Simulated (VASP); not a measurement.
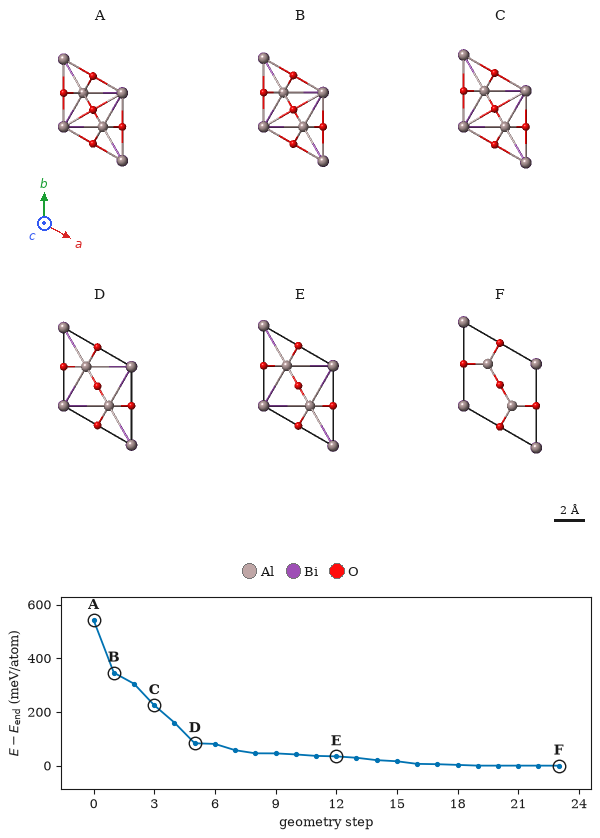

Frames of a relaxation of crystalline Al$_{3}$BiO$_{3}$ (a generated structure, set up in P-3m1), marked on the history of the run. A ball-and-stick model of the cell of the calculation, seen along the c axis.

The run lets cell and atoms move.

All numbers below come from Kohn-Sham DFT of a periodic cell, PBE, VASP PAW PBE potentials, recommended in VASP.

Input file:
```
ALGO = Fast
EDIFF = 1E-4
EDIFFG = -0.08
ENCUT = 520
GGA = PE
IBRION = 2
ISIF = 3
ISMEAR = 0
LASPH = True
LCHARG = False
LREAL = False
LWAVE = False
NELM = 60
NSW = 24
PREC = Normal
SIGMA = 0.15
```

Launched with:
```bash
cat potpaw_PBE.64/Al/POTCAR potpaw_PBE.64/Bi_d/POTCAR potpaw_PBE.64/O/POTCAR > POTCAR
mpirun -np 1 vasp_std > vasp.out
```

What happens along the run?

Answer. The largest moves relative to the cell, 1.03 Å, are those of Al atoms. O and Bi stay in place. Cell: a = b 4.588 → 5.681 Å (+23.8 %), c 5.833 → 5.417 Å (−7.1 %). Volume +42.4 %. Some distances before and after: Al–Bi 3.014 → 4.047 Å, Al–O 2.294 → 2.840 Å, Al–O 1.984 → 1.674 Å, Al–Bi 2.916 → 2.709 Å. Near contacts open: Al–Bi (3.01 → 4.05 Å). Bond angles that change, for instance: O–Al–O 70.6° → 116.0°. The space group stays P-3m1 (No. 164). After 23 geometry steps the energy has fallen by 542 meV per atom. The largest force component goes from 3.1 to 0.033 eV/Å. The pressure goes from −3.30 to 0.36 GPa. The volume changes by over a tenth within one run on a fixed set of plane waves, so the end point should be relaxed again from the new cell. It ran on 1 thread of Intel(R) Xeon(R) 6975P-C (Granite Rapids), on a shared host. From step 0 to 1: Al atoms move most (0.14 Å), volume −4.7 %, energy −196 meV per atom. From step 1 to 3: Al atoms move most (0.19 Å), volume +1.2 %, energy −121 meV per atom. From step 3 to 5: Al atoms move most (0.16 Å), volume +20.0 %, energy −141 meV per atom. From step 5 to 12: Al atoms move most (0.18 Å), volume +13.9 %, energy −48.9 meV per atom. From step 12 to 23: Al atoms move most (0.35 Å), volume +8.1 %, energy −34.6 meV per atom.

```json
{"step": "0", "E − E(0), meV/atom": "0.00", "largest force component, eV/Å": "3.0943", "pressure, GPa": "-3.30", "volume, Å³/atom": "15.187"}
{"step": "1", "E − E(0), meV/atom": "-196.03", "largest force component, eV/Å": "2.1070", "pressure, GPa": "5.48", "volume, Å³/atom": "14.472"}
{"step": "2", "E − E(0), meV/atom": "-237.34", "largest force component, eV/Å": "0.1715", "pressure, GPa": "17.50", "volume, Å³/atom": "13.900"}
{"step": "3", "E − E(0), meV/atom": "-317.43", "largest force component, eV/Å": "0.2312", "pressure, GPa": "15.63", "volume, Å³/atom": "14.644"}
{"step": "4", "E − E(0), meV/atom": "-382.13", "largest force component, eV/Å": "0.4243", "pressure, GPa": "12.53", "volume, Å³/atom": "16.060"}
{"step": "5", "E − E(0), meV/atom": "-458.89", "largest force component, eV/Å": "1.2462", "pressure, GPa": "1.14", "volume, Å³/atom": "17.577"}
{"step": "6", "E − E(0), meV/atom": "-461.36", "largest force component, eV/Å": "1.5838", "pressure, GPa": "-1.05", "volume, Å³/atom": "17.949"}
{"step": "7", "E − E(0), meV/atom": "-484.76", "largest force component, eV/Å": "1.0467", "pressure, GPa": "-0.34", "volume, Å³/atom": "18.165"}
{"step": "8", "E − E(0), meV/atom": "-496.40", "largest force component, eV/Å": "0.3546", "pressure, GPa": "1.26", "volume, Å³/atom": "18.422"}
{"step": "9", "E − E(0), meV/atom": "-496.62", "largest force component, eV/Å": "0.2220", "pressure, GPa": "1.46", "volume, Å³/atom": "18.472"}
{"step": "10", "E − E(0), meV/atom": "-500.56", "largest force component, eV/Å": "0.4126", "pressure, GPa": "0.51", "volume, Å³/atom": "18.836"}
{"step": "11", "E − E(0), meV/atom": "-506.00", "largest force component, eV/Å": "0.9820", "pressure, GPa": "-1.87", "volume, Å³/atom": "19.915"}
{"step": "12", "E − E(0), meV/atom": "-507.78", "largest force component, eV/Å": "0.9667", "pressure, GPa": "-1.80", "volume, Å³/atom": "20.015"}
{"step": "13", "E − E(0), meV/atom": "-512.97", "largest force component, eV/Å": "0.9235", "pressure, GPa": "-1.97", "volume, Å³/atom": "20.315"}
{"step": "14", "E − E(0), meV/atom": "-521.83", "largest force component, eV/Å": "0.8188", "pressure, GPa": "-2.24", "volume, Å³/atom": "20.924"}
{"step": "15", "E − E(0), meV/atom": "-525.98", "largest force component, eV/Å": "0.6297", "pressure, GPa": "-3.67", "volume, Å³/atom": "22.177"}
{"step": "16", "E − E(0), meV/atom": "-535.70", "largest force component, eV/Å": "0.1577", "pressure, GPa": "-1.33", "volume, Å³/atom": "21.971"}
{"step": "17", "E − E(0), meV/atom": "-536.91", "largest force component, eV/Å": "0.0708", "pressure, GPa": "0.11", "volume, Å³/atom": "21.852"}
{"step": "18", "E − E(0), meV/atom": "-539.50", "largest force component, eV/Å": "0.0180", "pressure, GPa": "0.10", "volume, Å³/atom": "21.825"}
{"step": "19", "E − E(0), meV/atom": "-542.22", "largest force component, eV/Å": "0.1226", "pressure, GPa": "-0.46", "volume, Å³/atom": "21.742"}
{"step": "20", "E − E(0), meV/atom": "-542.27", "largest force component, eV/Å": "0.1077", "pressure, GPa": "-0.28", "volume, Å³/atom": "21.752"}
{"step": "21", "E − E(0), meV/atom": "-542.23", "largest force component, eV/Å": "0.0937", "pressure, GPa": "-0.25", "volume, Å³/atom": "21.761"}
{"step": "22", "E − E(0), meV/atom": "-542.26", "largest force component, eV/Å": "0.0998", "pressure, GPa": "-0.42", "volume, Å³/atom": "21.757"}
{"step": "23", "E − E(0), meV/atom": "-542.42", "largest force component, eV/Å": "0.0328", "pressure, GPa": "0.36", "volume, Å³/atom": "21.627"}
```

The PBE cell relaxation behind this (7 atoms in its input) took 2 min (wall time) on one MPI rank of Intel Xeon 6975P-C (Granite Rapids). The machine was shared with other jobs, which can slow a run.
